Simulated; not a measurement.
## Run report: SnSe, geometry relaxation (part 1 of 2)

SnSe (2 atoms in the cell), computed with DFT, PBE, PAW with the program's default frozen-core files, scalar-relativistic, no spin polarisation.

The structure was built on a prototype by a generator; it need not be a known phase. It belongs to a series of runs on one base structure; here: cell relaxed at zero pressure. Figures and captions count atoms from 1; the log counts them from 0 in places.

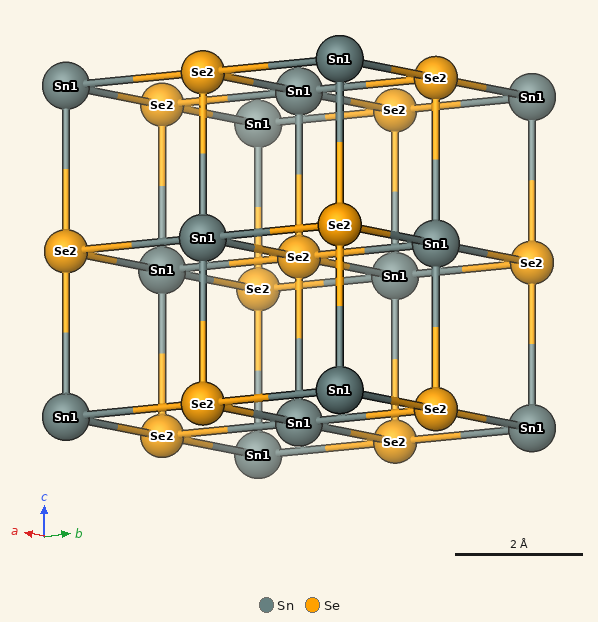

*The starting structure (ball-and-stick view of the cell 4 times as large as that of the calculation, set on its symmetry axes, seen at an oblique angle; atoms are numbered from 1 in the order of the input). An atom can appear more than once, as a periodic image.*

Near neighbours in the periodic cell (some may lie outside the picture): Sn has 6 Se at 2.65 Å; Se has 6 Sn at 2.65 Å.

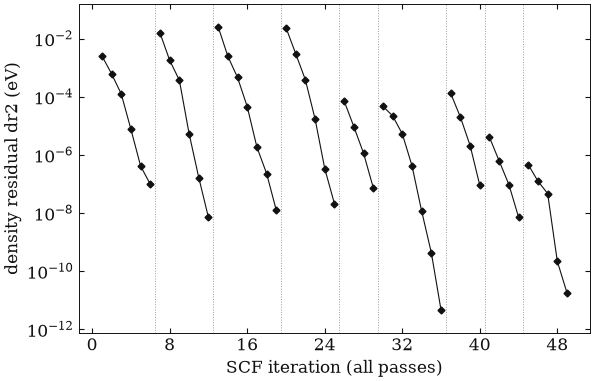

*Convergence of the self-consistent field: density residual dr2 against the SCF iteration. The dotted lines part the SCF passes of the relaxation: geometry steps, rejected trials and re-solves on a re-selected basis.*

The 9 passes take 4 to 7 iterations each, 49 in all.

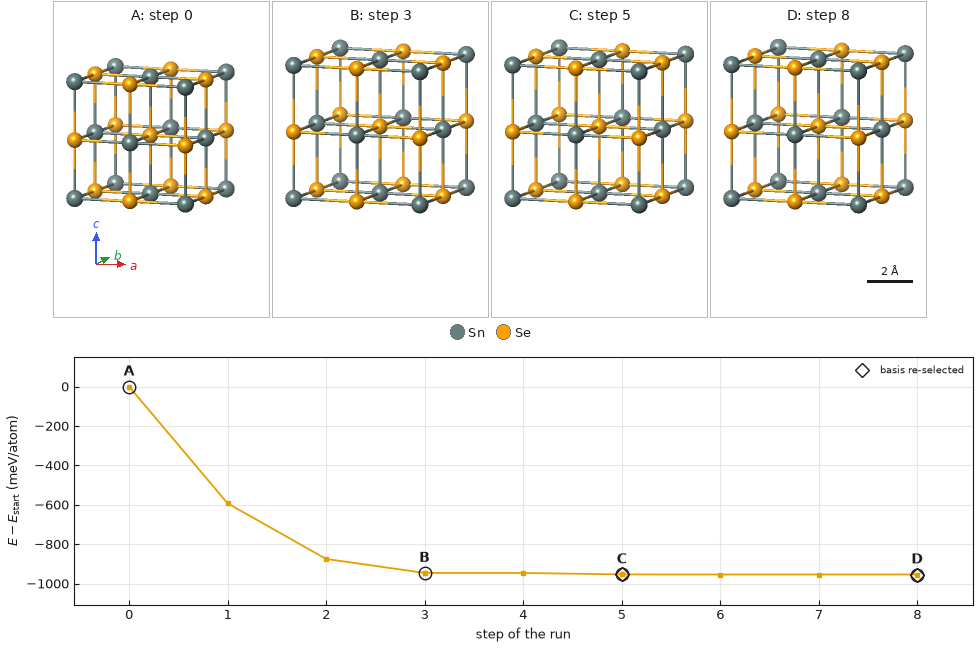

*Frames of the relaxation (ball-and-stick view of the cell 4 times as large as that of the calculation, set on its symmetry axes, seen slightly off an axis) above the curves, on which the letters mark them (the first geometry is step 0 here and step 1 in the log).*

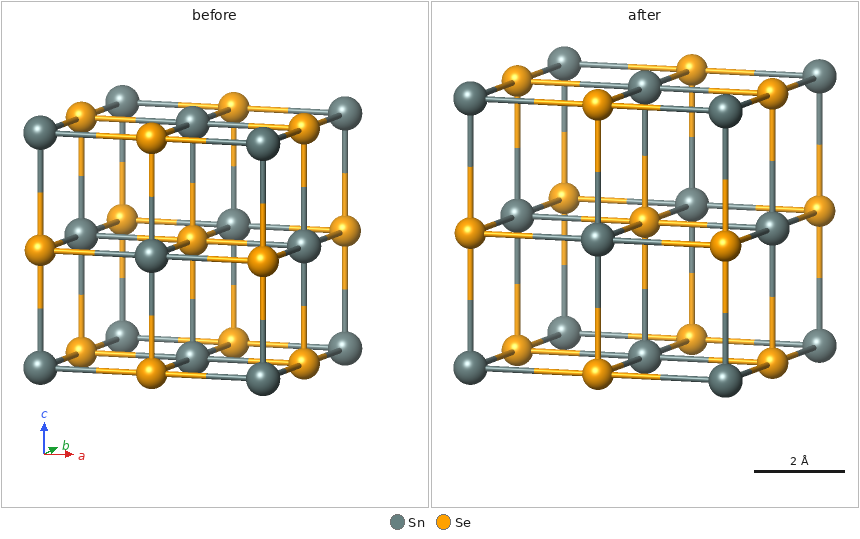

*Before (left) and after (right) the relaxation, at one scale (ball-and-stick view of the cell 4 times as large as that of the calculation, set on its symmetry axes, seen slightly off an axis).*

The energy falls by 954 meV per atom in 6 geometry steps. All forces vanish by symmetry, so only the cell relaxes. Pressure: 47.17 GPa at the start and 0.00 GPa at the end. The basis was re-selected once at an unchanged geometry, which shifts the energy a little without any move. The atoms keep their places relative to the cell (all moves are under 0.005 Å). Cell: a = b = c 5.291 → 6.062 Å (+14.6 %). Volume +50.4 %. Among the contacts that change: Sn1–Se2 2.645 → 3.031 Å. The space group stays Fm-3m (No. 225). The energy change given includes the shifts at the re-selections in mid-walk, which come without any move. A last SCF at the same geometry on a re-selected plane-wave basis shifts the energy by next to nothing (0.0 meV per atom). (Atoms are counted from 1 in the order of the input.)

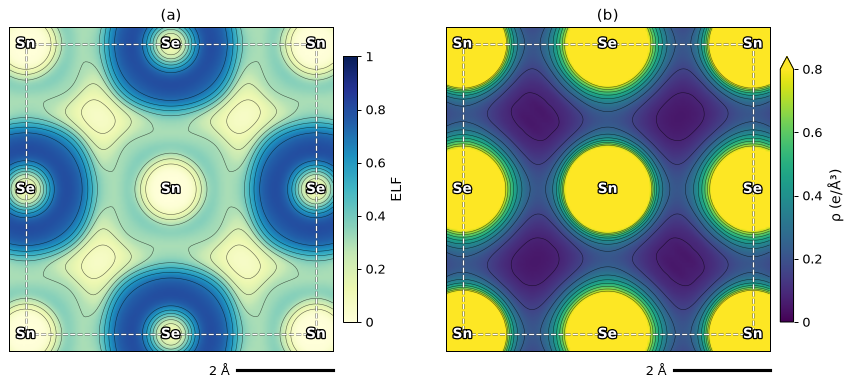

*(a) electron localisation function; (b) valence electron density on the (100) plane of the conventional cell.*

The section cuts through Sn and Se sites. Sn–Se (3.03 Å): ρ is about 0.22 e/Å³ halfway; the ELF peaks at about 0.80 in the valence shell of Se, 0.8 Å from its nucleus, and drops to about 0.30 between the two atoms. Away from the nuclei the density in this plane falls to 0.05 e/Å³ at its lowest. In a PAW calculation such maps are meaningful between the atoms, not at the nuclei.

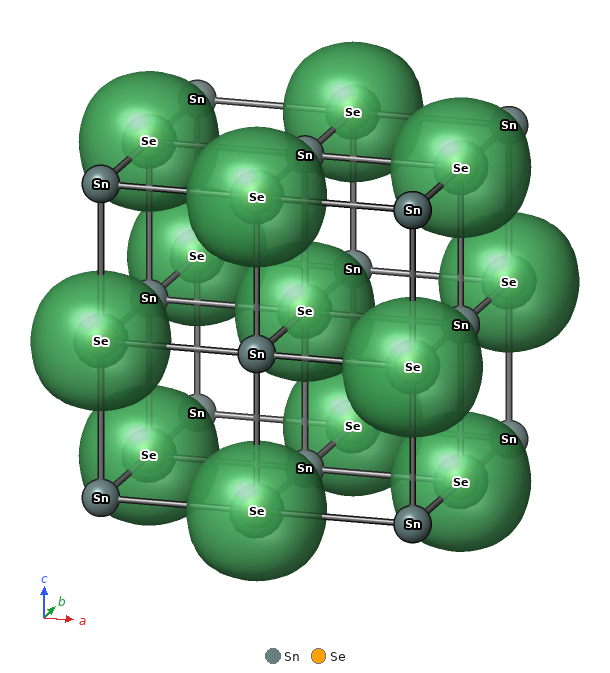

*Isosurface of the ELF at 0.6 (green), seen slightly off an axis. Only the valence region is drawn (cores and ρ < 0.01 e/Å³ removed). Sticks mark near contacts. The outline is the cell set on symmetry axes.*

Profiles from the grid: Sn–Se (3.03 Å): the ELF peaks at about 0.80 in the valence shell of Se, 0.8 Å from its nucleus, and drops to about 0.30 between the two atoms.

The input that produced these results follows, with the program's output.

The input:
```yaml
crystal:
  lattice:
    - [0.0, 2.6454205252, 2.6454205252]
    - [2.6454205252, 0.0, 2.6454205252]
    - [2.6454205252, 2.6454205252, 0.0]
  atoms:
    - { symbol: Sn, position: [0.0, 0.0, 0.0] }
    - { symbol: Se, position: [0.5, 0.5, 0.5] }
kpoints:
  mp_grid: { grid: [13, 13, 13] }
scf:
  occupations: { method: fermi_dirac, width: 0.1 }
hamiltonian:
  xc: pbe
  pseudopotentials: { kind: paw }
output:
  forces: true
  stress: true
  write_density: true
  write_potential: true
  elf: true
  volumetric_format: npy
relax:
  f_tol: 0.005
  max_steps: 40
  cell: {}
```

Launch command:
```bash
dft run input.yaml --threads 1 --pin off --max-ram 3584MiB --backend cpu --events-out ev --progress --plain --runs-dir out
```

What the program printed:
```
Engine: dft, aarch64-unknown-linux-gnu
Pseudopotentials: kind: paw
Pseudopotential: Sn, paw, valence charge 14, recommended cutoff 420 eV (normal), Sn.paw
Pseudopotential: Se, paw, valence charge 16, recommended cutoff 420 eV (normal), Se.paw
Functional definition: PBE
  parameter kappa = 0.804
  parameter beta = 0.06672455060314922
  exchange = pbe_x(kappa = kappa, mu = beta*pi^2/3)
  correlation = pbe_c(beta = beta)
Crystal: 2 atoms, lattice volume = 37.027 Å³
Basis set: ecut = 420 eV, 725 PW (Γ), exchange–correlation on 54×54×54 points (8 copies of the dense FFT grid, shifted against one another)
Bands: 19, of which v1, the nominal top of the filled ones, is band 15 counted from 1 (14 counted from 0)
Symmetry: 48 space group operations
Space group: Fm-3m (ITA 225), of the structure as read, at distance tolerance 3.3e-5 Å
k-points: 84 of 2197
Non-local potential: Sn, projectors of the file, l = 0: 2, l = 1: 2, l = 2: 2, l = 3: 2
Non-local potential: Se, projectors of the file, l = 0: 2, l = 1: 2, l = 2: 3, l = 3: 1
PAW form: soft (Blöchl's): semilocal exchange-correlation on the pseudo side does not see the compensation charge
PAW one-centre angular grid: Sn, 590 points (default); XC on 64 Gauss nodes
PAW one-centre angular grid: Se, 590 points (default); XC on 64 Gauss nodes
Initial density: superposition of atomic densities (neutral atoms: chi_scale 0, normalization atom), corrected by the library's trained network
Initial wavefunctions: pseudopotential atomic-orbital guess
Functional: x = pbe(κ = 0.804, μ = 0.2195149727645171), c = pbe(β = 0.06672455060314922)
SCF iter   1: F=—  HF=-11492.251999 eV  |F-HF|=—  |Δ(HF+E_count)|=         —  Δρ=2.57e-3  dr2=2.57e-3  ethr=1.77e-3  ⟨swp⟩=5.3  Hψ=7624  notcnv=0
preconditioner: auto → Kerker (q_TF=auto, 2.634 Å⁻¹)  [metal: Δε(μ)=0.229 eV  Ē_g=19.041 eV  σ=0.100 eV  W_gap=0.48  n_scr=14 (ndim 8)  ℏωp=27.3 eV  f_vac=0.000  D(μ)=0.36/eV (n_scr^D=0)]
SCF iter   2: F=—  HF=-11492.250617 eV  |F-HF|=—  |Δ(HF+E_count)|=   1.38e-3  Δρ=1.25e-3  dr2=6.20e-4  ethr=8.57e-6  ⟨swp⟩=2.2  Hψ=3245  notcnv=0
SCF iter   3: F=—  HF=-11492.250492 eV  |F-HF|=—  |Δ(HF+E_count)|=   1.26e-4  Δρ=4.78e-4  dr2=1.25e-4  ethr=2.07e-6  ⟨swp⟩=2.8  Hψ=2860  notcnv=0
SCF iter   4: F=—  HF=-11492.250461 eV  |F-HF|=—  |Δ(HF+E_count)|=   3.10e-5  Δρ=1.60e-4  dr2=7.57e-6  ethr=4.17e-7  ⟨swp⟩=2.0  Hψ=1973  notcnv=0
SCF iter   5: F=—  HF=-11492.250459 eV  |F-HF|=—  |Δ(HF+E_count)|=   1.95e-6  Δρ=4.05e-5  dr2=4.12e-7  ethr=2.52e-8  ⟨swp⟩=2.0  Hψ=2830  notcnv=0
SCF iter   6: F=-11492.250459 eV  HF=-11492.250459 eV  |F-HF|=5.04e-9  |Δ(HF+E_count)|=   1.02e-7  Δρ=1.44e-5  dr2=9.68e-8  ethr=3.33e-10  ⟨swp⟩=8.0  Hψ=9865  notcnv=0
SCF 1 converged in 6 iterations: F = -11492.250459 eV  dr2 = 9.68e-8
  greatest PAW one-centre occupation: 1.000 electrons in one spin orbital (limit 2), on the Se atom at site 1 (counted from 0), in its partial waves of l = 2
relax step   1: F+E_penalty+E_count = -11492.25045892 eV  Δ(F+E_penalty+E_count) = +0.000e0 eV  max|allowed force component| = 8.719e-30 eV/Å  Δτ_max = 0.0000 Å  P = +47.169 GPa  Ω = 37.027 Å³  (6 SCF iters, dr2 threshold 1.00e-7 eV, accepted)
Crystal: 2 atoms, lattice volume = 42.710 Å³
Basis set: ecut = 420 eV, 869 PW (Γ), exchange–correlation on 54×54×54 points (8 copies of the dense FFT grid, shifted against one another)
Initial density: handed on by an earlier stage of this run
Initial wavefunctions: those handed on with the density
iter 1 solved again at ethr=5.22e-5 eV; its pass at ethr=3.10e-3 eV (dr2=1.57e-2 eV) is discarded
SCF iter   1: F=—  HF=-11493.437692 eV  |F-HF|=—  |Δ(HF+E_count)|=         —  Δρ=5.33e-3  dr2=1.56e-2  ethr=5.22e-5  ⟨swp⟩=1.6  Hψ=11837  notcnv=0
preconditioner: auto → none  [insulator: Δε(μ)=0.244 eV  Ē_g=18.291 eV  σ=0.100 eV  W_gap=0.51  n_scr=14 (ndim 8)  ℏωp=25.4 eV  f_vac=0.004  D(μ)=0.26/eV (n_scr^D=0)  ε∞_Penn≈2.9]
SCF iter   2: F=—  HF=-11493.435514 eV  |F-HF|=—  |Δ(HF+E_count)|=   2.18e-3  Δρ=2.18e-3  dr2=1.79e-3  ethr=5.19e-5  ⟨swp⟩=2.2  Hψ=2384  notcnv=0
SCF iter   3: F=—  HF=-11493.435879 eV  |F-HF|=—  |Δ(HF+E_count)|=   3.64e-4  Δρ=1.03e-3  dr2=3.69e-4  ethr=5.96e-6  ⟨swp⟩=2.1  Hψ=2850  notcnv=0
SCF iter   4: F=—  HF=-11493.436051 eV  |F-HF|=—  |Δ(HF+E_count)|=   1.73e-4  Δρ=1.24e-4  dr2=5.41e-6  ethr=1.23e-6  ⟨swp⟩=2.1  Hψ=2009  notcnv=0
SCF iter   5: F=—  HF=-11493.436049 eV  |F-HF|=—  |Δ(HF+E_count)|=   2.09e-6  Δρ=2.45e-5  dr2=1.65e-7  ethr=1.80e-8  ⟨swp⟩=2.0  Hψ=2864  notcnv=0
SCF iter   6: F=-11493.436049 eV  HF=-11493.436049 eV  |F-HF|=1.14e-8  |Δ(HF+E_count)|=   6.61e-8  Δρ=6.46e-6  dr2=7.02e-9  ethr=5.51e-10  ⟨swp⟩=6.7  Hψ=11037  notcnv=0
SCF 2 converged in 6 iterations: F = -11493.436049 eV  dr2 = 7.02e-9
relax step   2: F+E_penalty+E_count = -11493.43604916 eV  Δ(F+E_penalty+E_count) = -1.186e0 eV  max|allowed force component| = 3.024e-29 eV/Å  Δτ_max = 0.0000 Å  P = +22.437 GPa  Ω = 42.710 Å³  energy of the carried Pulay correction = -2.495e-3 eV  (6 SCF iters, dr2 threshold 2.00e-7 eV, accepted)
Crystal: 2 atoms, lattice volume = 48.947 Å³
Basis set: ecut = 420 eV, 941 PW (Γ), exchange–correlation on 54×54×54 points (8 copies of the dense FFT grid, shifted against one another)
iter 1 solved again at ethr=8.92e-5 eV; its pass at ethr=3.10e-3 eV (dr2=2.67e-2 eV) is discarded
SCF iter   1: F=—  HF=-11494.006446 eV  |F-HF|=—  |Δ(HF+E_count)|=         —  Δρ=5.39e-3  dr2=2.57e-2  ethr=8.92e-5  ⟨swp⟩=1.1  Hψ=11184  notcnv=0
preconditioner: auto → none  [insulator: Δε(μ)=0.230 eV  Ē_g=17.711 eV  σ=0.100 eV  W_gap=0.52  n_scr=14 (ndim 8)  ℏωp=23.7 eV  f_vac=0.015  D(μ)=0.18/eV (n_scr^D=0)  ε∞_Penn≈2.8]
SCF iter   2: F=—  HF=-11494.000366 eV  |F-HF|=—  |Δ(HF+E_count)|=   6.08e-3  Δρ=2.06e-3  dr2=2.47e-3  ethr=8.58e-5  ⟨swp⟩=2.1  Hψ=2330  notcnv=0
SCF iter   3: F=—  HF=-11494.000260 eV  |F-HF|=—  |Δ(HF+E_count)|=   1.06e-4  Δρ=9.91e-4  dr2=4.60e-4  ethr=8.25e-6  ⟨swp⟩=2.3  Hψ=2447  notcnv=0
SCF iter   4: F=—  HF=-11494.000434 eV  |F-HF|=—  |Δ(HF+E_count)|=   1.75e-4  Δρ=3.05e-4  dr2=4.57e-5  ethr=1.53e-6  ⟨swp⟩=2.3  Hψ=2814  notcnv=0
SCF iter   5: F=—  HF=-11494.000427 eV  |F-HF|=—  |Δ(HF+E_count)|=   7.16e-6  Δρ=7.97e-5  dr2=1.85e-6  ethr=1.52e-7  ⟨swp⟩=2.0  Hψ=2857  notcnv=0
SCF iter   6: F=—  HF=-11494.000427 eV  |F-HF|=—  |Δ(HF+E_count)|=   1.05e-7  Δρ=2.31e-5  dr2=2.28e-7  ethr=6.67e-10  ⟨swp⟩=10.0  Hψ=14206  notcnv=0
SCF iter   7: F=-11494.000427 eV  HF=-11494.000427 eV  |F-HF|=7.92e-9  |Δ(HF+E_count)|=   1.18e-7  Δρ=5.40e-6  dr2=1.24e-8  ethr=6.67e-10  ⟨swp⟩=8.9  Hψ=10535  notcnv=0
SCF 3 converged in 7 iterations: F = -11494.000427 eV  dr2 = 1.24e-8
relax step   3: F+E_penalty+E_count = -11494.00042702 eV  Δ(F+E_penalty+E_count) = -5.644e-1 eV  max|allowed force component| = 7.889e-30 eV/Å  Δτ_max = 0.0000 Å  P = +8.138 GPa  Ω = 48.947 Å³  energy of the carried Pulay correction = -4.858e-3 eV  (7 SCF iters, dr2 threshold 2.00e-7 eV, accepted)
Crystal: 2 atoms, lattice volume = 54.792 Å³
Basis set: ecut = 420 eV, 1067 PW (Γ), exchange–correlation on 54×54×54 points (8 copies of the dense FFT grid, shifted against one another)
iter 1 solved again at ethr=8.19e-5 eV; its pass at ethr=3.10e-3 eV (dr2=2.46e-2 eV) is discarded
SCF iter   1: F=—  HF=-11494.148758 eV  |F-HF|=—  |Δ(HF+E_count)|=         —  Δρ=4.49e-3  dr2=2.38e-2  ethr=8.19e-5  ⟨swp⟩=1.0  Hψ=10808  notcnv=0
preconditioner: auto → none  [insulator: Δε(μ)=0.458 eV  Ē_g=17.322 eV  σ=0.100 eV  W_gap=0.82  n_scr=14 (ndim 8)  ℏωp=22.4 eV  f_vac=0.024  D(μ)=0.09/eV (n_scr^D=0)  ε∞_Penn≈2.7]
SCF iter   2: F=—  HF=-11494.142804 eV  |F-HF|=—  |Δ(HF+E_count)|=   5.95e-3  Δρ=1.96e-3  dr2=3.05e-3  ethr=7.94e-5  ⟨swp⟩=2.4  Hψ=2510  notcnv=0
SCF iter   3: F=—  HF=-11494.142212 eV  |F-HF|=—  |Δ(HF+E_count)|=   5.92e-4  Δρ=7.98e-4  dr2=3.84e-4  ethr=1.02e-5  ⟨swp⟩=2.0  Hψ=2022  notcnv=0
SCF iter   4: F=—  HF=-11494.142320 eV  |F-HF|=—  |Δ(HF+E_count)|=   1.07e-4  Δρ=1.67e-4  dr2=1.73e-5  ethr=1.28e-6  ⟨swp⟩=2.5  Hψ=2544  notcnv=0
SCF iter   5: F=—  HF=-11494.142312 eV  |F-HF|=—  |Δ(HF+E_count)|=   7.75e-6  Δρ=3.21e-5  dr2=3.38e-7  ethr=5.78e-8  ⟨swp⟩=2.0  Hψ=2831  notcnv=0
SCF iter   6: F=-11494.142312 eV  HF=-11494.142312 eV  |F-HF|=4.17e-8  |Δ(HF+E_count)|=   4.02e-7  Δρ=7.23e-6  dr2=2.08e-8  ethr=6.67e-10  ⟨swp⟩=9.5  Hψ=12349  notcnv=0
SCF 4 converged in 6 iterations: F = -11494.142312 eV  dr2 = 2.08e-8
  Residual-converged pass: ⟨swp⟩=1.0  Hψ=1932  notcnv=0  max |occ|·‖R‖ = 7.0e-9 eV (tolerance 1.0e-8 eV)  dr2=2.08e-8  dr2_onsite=4.10e-8  max |Δocc| = 2.3e-11
relax step   4: F+E_penalty+E_count = -11494.14231240 eV  Δ(F+E_penalty+E_count) = -1.419e-1 eV  max|allowed force component| = 4.273e-30 eV/Å  Δτ_max = 0.0000 Å  P = +0.337 GPa  Ω = 54.792 Å³  energy of the carried Pulay correction = -6.786e-3 eV  (6 SCF iters, dr2 threshold 2.00e-7 eV, accepted)
Crystal: 2 atoms, lattice volume = 55.138 Å³
iter 1 solved again at ethr=3.84e-7 eV; its pass at ethr=3.10e-3 eV (dr2=1.15e-4 eV) is discarded
SCF iter   1: F=—  HF=-11494.142570 eV  |F-HF|=—  |Δ(HF+E_count)|=         —  Δρ=2.44e-4  dr2=7.16e-5  ethr=3.84e-7  ⟨swp⟩=3.0  Hψ=10310  notcnv=0
preconditioner: auto → none  [insulator: Δε(μ)=0.448 eV  Ē_g=17.364 eV  σ=0.100 eV  W_gap=0.81  n_scr=14 (ndim 8)  ℏωp=22.4 eV  f_vac=0.018  D(μ)=0.09/eV (n_scr^D=0)  ε∞_Penn≈2.7]
SCF iter   2: F=—  HF=-11494.142540 eV  |F-HF|=—  |Δ(HF+E_count)|=   2.98e-5  Δρ=1.07e-4  dr2=9.40e-6  ethr=2.39e-7  ⟨swp⟩=2.6  Hψ=2378  notcnv=0
SCF iter   3: F=—  HF=-11494.142537 eV  |F-HF|=—  |Δ(HF+E_count)|=   2.37e-6  Δρ=4.30e-5  dr2=1.15e-6  ethr=3.13e-8  ⟨swp⟩=2.0  Hψ=2855  notcnv=0
SCF iter   4: F=-11494.142538 eV  HF=-11494.142538 eV  |F-HF|=1.86e-8  |Δ(HF+E_count)|=   2.20e-7  Δρ=1.07e-5  dr2=7.51e-8  ethr=6.67e-10  ⟨swp⟩=9.5  Hψ=11497  notcnv=0
SCF 5 converged in 4 iterations: F = -11494.142538 eV  dr2 = 7.51e-8
```

The run behind this (2 atoms in its input) took 32 s of wall time on one thread of Arm Neoverse V2, with a peak memory of 0.4 GiB. The host was shared, and the program was a development build.
